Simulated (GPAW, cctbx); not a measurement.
# Where the spherical-atom model fails for LiAl₃

LiAl₃ (space group Pm3̄m, No. 221), a = 4.029 Å. X-ray intensities were simulated from a density by PBE in GPAW (a 550 eV cutoff and 6 × 6 × 6 k-points), with known thermal motion and noise (60,000 counts for the strongest reflection, and 1.5 % on top), and then refined in cctbx with spherical atoms, as is usual. The goodness of fit tells how far the misfit exceeds the noise, for three ranges of the data; d is the spacing of the reflecting planes.

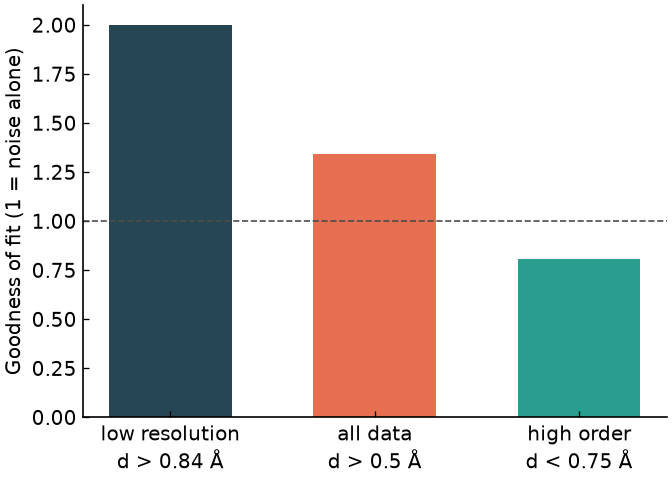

With the low-resolution data alone the goodness of fit is 2.0, with the high-order data 0.8. The shared and shifted outer electrons show at low angles; at high angles the cores do nearly all of the scattering, and they stay spherical. In all three fits the displacement parameters stay within 5 % or three standard uncertainties of the true ones.

The structure is taken as given: this run doesn't tell whether it is the form that the compound takes at room conditions.

Measured cost of the runs behind these results (LiAl3), on shared hosts:

| program | run | level | atoms | k-mesh | cutoff | hardware | runs | wall time |
| --- | --- | --- | --- | --- | --- | --- | --- | --- |
| GPAW | SCF and density | PBE | 4 | 6×6×6 | 550 eV | 4 MPI ranks of Arm Neoverse N1 | 1 | 8.3 s |
| cctbx | simulated reflections | – | – | – | – | 1 thread of Arm Neoverse N1 | 1 | 0.36 s |
| cctbx | refinement | – | – | – | – | 1 thread of Arm Neoverse N1 | 3 | 0.49 to 0.55 s each |

Each time is that of one step. Some steps read the files of earlier runs, which need not all be listed here.
